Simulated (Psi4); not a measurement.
**doublet CH3F3Si+ at 5 levels**

Aim: a comparison of 5 runs (U-revPBE/6-31G*, UBHLYP/6-31G*, UM06-L/6-31G*, UPBE0/6-31G*, UTPSS/6-31G*) of doublet CH3F3Si+. 

The calculation is run with Psi4 1.11.

1 further run of the same task is left out (set aside as unsound or not needed).

**1. Starting point**

CH3F3Si+: 8 atoms, total charge +1, spin state doublet. As SMILES of the parent species, `C[Si](F)(F)F`. The coordinates come from a PBE0-D4/def2-TZVP relaxation. That shape belongs to the parent species and isn't relaxed for this state.

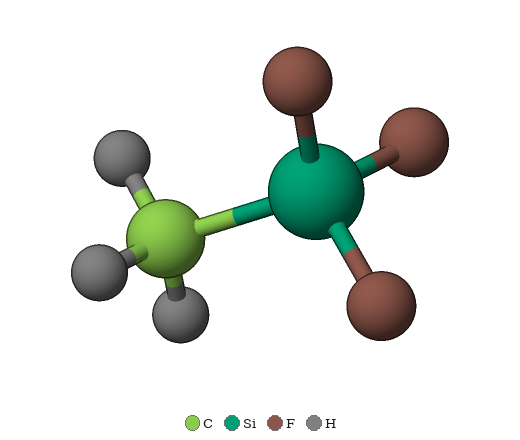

Viewed from a chosen angle; carbon green, silicon teal, fluorine brown, hydrogen grey.

**2. Energy and forces at U-revPBE/6-31G(d) (spherical functions) (run 1)**

ch3f3si.xyz reads:

```xyz
8
CH3F3Si
C     -0.805300    -0.182700     0.524000
Si     0.702800     0.141500    -0.456400
F      1.973400    -0.547200     0.179200
F      0.569400    -0.403000    -1.932400
F      1.014000     1.686000    -0.557800
H     -1.002200    -1.255200     0.579500
H     -0.690300     0.199900     1.540100
H     -1.669800     0.303700     0.067900
```

job.py reads:

```python
import psi4

psi4.set_memory('1600 MB')
psi4.set_num_threads(1)
psi4.core.set_output_file('ch3f3si.out', False)

with open('ch3f3si.xyz') as f:
    atoms = ''.join(f.readlines()[2:])
mol = psi4.geometry('1 2\n' + atoms + 'symmetry c1\nno_reorient\nno_com')

psi4.set_options({
    'reference': 'uks',
    'puream': True,
    'e_convergence': 1e-09,
    'd_convergence': 1e-08,
    'scf_type': 'pk',
    'dft_radial_points': 99,
    'dft_spherical_points': 590,
    'maxiter': 200,
})

result, w = psi4.gradient('revpbe/6-31G*', return_wfn=True)
psi4.oeprop(w, 'MULLIKEN_CHARGES', 'MAYER_INDICES', 'DIPOLE', title='REVPBE')
print('gradient / Eh bohr^-1')
print(result.np.round(6))
print(f'energy = {w.energy():.10f} Eh')
for k, v in sorted(psi4.core.scalar_variables().items()):
    print(f'{k:45s} {v:18.10f}')
```

Launch:

```console
$ python job.py
```

ch3f3si.out:

```text
[...]
  Running in c1 symmetry.
[...]
  Nuclear repulsion =  263.834403530790382
[...]
  Multiplicity = 2
[...]
  Nalpha       = 25
  Nbeta        = 24
[...]
    Number of basis functions: 80
[...]
   @UKS iter   1:  -628.20170760337169    1.86231e-01   8.49297e-03 DIIS/ADIIS
[...]
   @UKS iter  14:  -628.47722706063576   -5.45697e-12   3.55335e-09 DIIS
[...]
   @S^2 Observed:                7.518871861E-01
[...]
  @UKS Final Energy:  -628.47722706063576
   => Energetics <=
    Nuclear Repulsion Energy =            263.8344035307903823
    One-Electron Energy =               -1384.5100480325118042
    Two-Electron Energy =                 550.6709429407972038
    DFT Exchange-Correlation Energy =     -58.4725254997116437
    Empirical Dispersion Energy =           0.0000000000000000
    VV10 Nonlocal Energy =                  0.0000000000000000
    Total Energy =                       -628.4772270606357552
[...]
  -Total Gradient:
     Atom            X                  Y                   Z
    ------   -----------------  -----------------  -----------------
       1        0.065147083226     0.014043477709    -0.042382855773
       2       -0.057105550709    -0.012248351642     0.037140868677
       3       -0.007493832546     0.014937573172    -0.020303845870
       4        0.016660482009     0.012444453767     0.016003549525
       5        0.009086328758    -0.023419641565    -0.007603885355
       6       -0.010764761992     0.015063780146     0.008231292511
       7       -0.016031352115    -0.009499872978    -0.007993594631
       8        0.000528476270    -0.011246723132     0.016872702252
[...]
```

On the terminal:

```text
gradient / Eh bohr^-1
[[ 0.065147  0.014043 -0.042383]
 [-0.057106 -0.012248  0.037141]
 [-0.007494  0.014938 -0.020304]
 [ 0.01666   0.012444  0.016004]
 [ 0.009086 -0.02342  -0.007604]
 [-0.010765  0.015064  0.008231]
 [-0.016031 -0.0095   -0.007994]
 [ 0.000528 -0.011247  0.016873]]
energy = -628.4772270606 Eh
CURRENT ENERGY                                   -628.4772270606
CURRENT REFERENCE ENERGY                         -628.4772270606
DD SOLVATION ENERGY                                 0.0000000000
DFT FUNCTIONAL TOTAL ENERGY                      -628.4772270606
DFT TOTAL ENERGY                                 -628.4772270606
DFT VV10 ENERGY                                     0.0000000000
DFT XC ENERGY                                     -58.4725254997
GRID ELECTRONS ALPHA                               24.9999989610
GRID ELECTRONS BETA                                23.9999990018
GRID ELECTRONS TOTAL                               48.9999979628
NUCLEAR REPULSION ENERGY                          263.8344035308
ONE-ELECTRON ENERGY                             -1384.5100480325
PCM POLARIZATION ENERGY                             0.0000000000
PE ENERGY                                           0.0000000000
SCF ITERATION ENERGY                             -628.4772270606
SCF ITERATIONS                                     14.0000000000
SCF TOTAL ENERGY                                 -628.4772270606
TWO-ELECTRON ENERGY                               550.6709429408
XC GRID RADIAL POINTS                              99.0000000000
XC GRID SPHERICAL POINTS                          590.0000000000
XC GRID TOTAL POINTS                           444840.0000000000
```

Run time: 27 s. Hardware: 1 thread of Intel Xeon Platinum 8488C (Sapphire Rapids), shared host; peak memory 1.1 GiB.

**3. Energy and forces at UBHLYP/6-31G(d) (spherical functions) (run 2)**

calc.in reads:

```
memory 1600 mb

molecule geom {
  1 2
  C     -0.805300    -0.182700     0.524000
  Si     0.702800     0.141500    -0.456400
  F      1.973400    -0.547200     0.179200
  F      0.569400    -0.403000    -1.932400
  F      1.014000     1.686000    -0.557800
  H     -1.002200    -1.255200     0.579500
  H     -0.690300     0.199900     1.540100
  H     -1.669800     0.303700     0.067900
  symmetry c1
  no_reorient
  no_com
}

set {
  basis 6-31G*
  reference uks
  puream true
  e_convergence 1e-09
  d_convergence 1e-08
  scf_type pk
  dft_radial_points 99
  dft_spherical_points 590
  maxiter 200
}

e_tot, wfn = gradient("bhhlyp", return_wfn=True)
oeprop(wfn, "WIBERG_LOWDIN_INDICES", "MULLIKEN_CHARGES", "MAYER_INDICES")
print_variables()
```

Launch:

```console
$ psi4 -i calc.in -o calc.out -n 1
```

calc.out:

```text
[...]
  Running in c1 symmetry.
[...]
  Nuclear repulsion =  263.834403530790382
[...]
  Multiplicity = 2
[...]
  Nalpha       = 25
  Nbeta        = 24
[...]
    Number of basis functions: 80
[...]
   @UKS iter   1:  -628.40767563068539   -2.44420e-01   6.46977e-03 DIIS/ADIIS
[...]
   @UKS iter  13:  -628.51187991726329   -2.38742e-12   3.73167e-09 DIIS
[...]
   @S^2 Observed:                7.556288320E-01
[...]
  @UKS Final Energy:  -628.51187991726329
   => Energetics <=
    Nuclear Repulsion Energy =            263.8344035307903823
    One-Electron Energy =               -1384.6608650791556556
    Two-Electron Energy =                 522.5807036488220092
    DFT Exchange-Correlation Energy =     -30.2661220177199475
    Empirical Dispersion Energy =           0.0000000000000000
    VV10 Nonlocal Energy =                  0.0000000000000000
    Total Energy =                       -628.5118799172632862
[...]
  -Total Gradient:
     Atom            X                  Y                   Z
    ------   -----------------  -----------------  -----------------
       1        0.101359909224     0.021831407254    -0.065924960655
       2       -0.115272744280    -0.024751782252     0.074962565637
       3        0.027709650093    -0.001129305951    -0.007259254510
       4        0.017364288200    -0.000081214181    -0.022841946566
       5        0.020669066729     0.015340842072    -0.012677872832
       6       -0.018605454820     0.007523143363     0.012919491301
       7       -0.022105782822    -0.008773088442     0.002151477432
       8       -0.011108534735    -0.009927177317     0.018653753515
[...]
```

Wall time 25 s (1 thread of Intel Xeon Platinum 8488C (Sapphire Rapids), shared host); peak memory 1.1 GiB.

Runs 3 to 4 aren't shown in full; the table further down has their settings and results.

**4. The energy at UTPSS/6-31G(d) (spherical functions) (run 5)**

ch3f3si.py reads:

```python
import psi4

psi4.set_memory('1600 MB')
psi4.set_num_threads(1)
psi4.set_output_file('ch3f3si.out', False)

molecule = psi4.geometry("""
1 2
C     -1.52179645    -0.34525296     0.99021649
Si     1.32809952     0.26739625    -0.86247100
F      3.72918553    -1.03405814     0.33863892
F      1.07601006    -0.76155963    -3.65170676
F      1.91618229     3.18607825    -1.05408923
H     -1.89388352    -2.37198423     1.09509629
H     -1.30447794     0.37775625     2.91036720
H     -3.15546468     0.57390982     0.12831240
units au
symmetry c1
no_reorient
no_com
""")

psi4.set_options({
    'basis': '6-31G*',
    'reference': 'uks',
    'puream': True,
    'e_convergence': 1e-09,
    'd_convergence': 1e-08,
    'scf_type': 'pk',
    'dft_radial_points': 99,
    'dft_spherical_points': 590,
    'maxiter': 200,
})

E = psi4.energy("tpss")
print(f'tpss energy: {E:.10f} Eh')
```

Launch:

```console
$ python ch3f3si.py
```

ch3f3si.out:

```text
[...]
  Running in c1 symmetry.
[...]
  Nuclear repulsion =  263.834403678802005
[...]
  Multiplicity = 2
[...]
  Nalpha       = 25
  Nbeta        = 24
[...]
    Number of basis functions: 80
[...]
   @UKS iter   1:  -628.43865318690973    1.50071e-01   8.26891e-03 ADIIS/DIIS
[...]
   @UKS iter  14:  -628.70411656689816   -1.05729e-11   8.07958e-09 DIIS
[...]
   @S^2 Observed:                7.526003508E-01
[...]
  @UKS Final Energy:  -628.70411656689816
   => Energetics <=
    Nuclear Repulsion Energy =            263.8344036788020048
    One-Electron Energy =               -1384.5778086393684134
    Two-Electron Energy =                 550.7630650230383935
    DFT Exchange-Correlation Energy =     -58.7237766293702137
    Empirical Dispersion Energy =           0.0000000000000000
    VV10 Nonlocal Energy =                  0.0000000000000000
    Total Energy =                       -628.7041165668981648
[...]
 Multipole Moments:
 ------------------------------------------------------------------------------------
     Multipole            Electronic (a.u.)      Nuclear  (a.u.)        Total (a.u.)
 ------------------------------------------------------------------------------------
 L = 1.  Multiply by 2.5417464519 to convert [e a0] to [Debye]
 Dipole X            :        -64.0853261           63.6011894           -0.4841367
 Dipole Y            :        -12.8880475           12.7658559           -0.1221916
 Dipole Z            :         41.6196510          -41.3039328            0.3157182
 Magnitude           :                                                    0.5907598
[...]
```

The script printed:

```text
tpss energy: -628.7041165669 Eh
```

It took 58 s on 1 thread of Intel Xeon Platinum 8488C (Sapphire Rapids), shared host; peak memory 1 GiB.

**5. Overview of the runs**

```
run                                  level                 properties      task  energy (Eh)  HOMO energy (eV)  LUMO energy (eV)   ⟨S²⟩  wall time
  1  U-revPBE/6-31G* (spherical functions)  (mulliken, mayer, dipole)  gradient  -628.477227            -15.99            -15.68  0.752       27 s
  2    UBHLYP/6-31G* (spherical functions)  (wiberg, mulliken, mayer)  gradient  -628.511880            -20.07            -14.45  0.756       25 s
  3    UM06-L/6-31G* (spherical functions)                          –  gradient  -628.609657            -16.60            -15.93  0.753       52 s
  4     UPBE0/6-31G* (spherical functions)    (lowdin, mayer, wiberg)  gradient  -628.192169            -18.11            -15.25  0.754       24 s
  5     UTPSS/6-31G* (spherical functions)                          –    energy  -628.704117            -16.23            -15.70  0.753       58 s
```

**6. What came out**

| quantity | value |
| --- | --- |
| run 5: total energy | -628.70412 Eh |
| run 5: HOMO energy (highest over α and β) | -16.23 eV |
| run 5: LUMO energy (lowest over α and β) | -15.70 eV |
| run 5: ⟨S²⟩ | 0.753 |

**Reading.** Totals of different functionals can't be ranked against each other. All runs together took 3.1 min, the longest 58 s.
